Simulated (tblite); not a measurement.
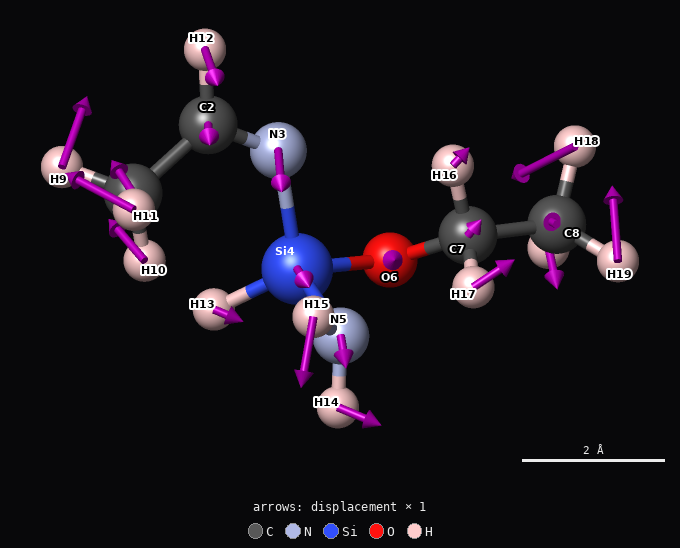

A relaxation of C$_{4}$H$_{12}$N$_{2}$OSi. The starting structure is drawn; purple arrows show the displacements, at their true length. The two geometries are superimposed by the best rigid fit.

Style: ball-and-stick. Shown at a tilt.

Level of theory: tblite, GFN2-xTB geometry optimisation, gas phase. 

Question: Which element moves most?

Answer: Hydrogen: up to 1.48 Å, against 1.05 Å for nitrogen.

Question: What did the optimiser do to the structure, and how much energy did it gain?

Answer: The energy falls by 111.2 kJ/mol in 157 geometry steps. The largest move after the best rigid fit is that of an H atom, 1.48 Å. By element the largest moves are H 1.48 Å, N 1.05 Å, C 0.70 Å, O 0.57 Å, Si 0.55 Å. Some distances before and after: O–Si 1.734 → 1.619 Å, N–Si 1.792 → 1.725 Å, C–H 1.134 → 1.087 Å, H–N 1.036 → 1.006 Å. Among the angles between lasting bonds that change: Si–O–C 105.0° → 127.7°, O–Si–H 112.1° → 97.1°, C–N–Si 124.3° → 136.7°. Among other motions, groups turn about C–C by about 50°, N–Si by about 40°, N–Si by about 25°.

The GFN2-xTB geometry optimisation behind this (20 atoms in its input) took 1 s of wall time on one thread of Arm Neoverse V2, with a peak memory of 0.18 GiB. The host was shared with other jobs.
